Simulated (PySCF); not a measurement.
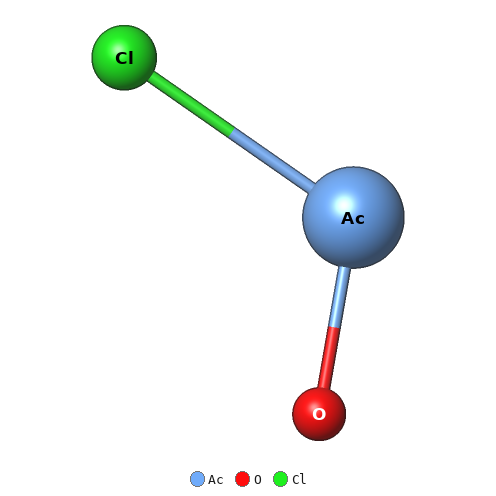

All atoms lie in one plane, which faces the viewer. Charge 0, singlet. The computed structure is the end point of a B3LYP/RSC97/def2-SVP with core potentials optimisation.

> List the symmetry elements and name the point group.

It has 1 mirror plane, so the point group is Cs. The group has 2 operations. The geometry is achiral, and symmetry allows a dipole moment.

The search tried a few shapes and spins; others may lie lower.

Timing: the run behind this (3 atoms in its input) took 96 s of wall time on 2 threads of Arm Neoverse V2. The host was shared with other jobs.
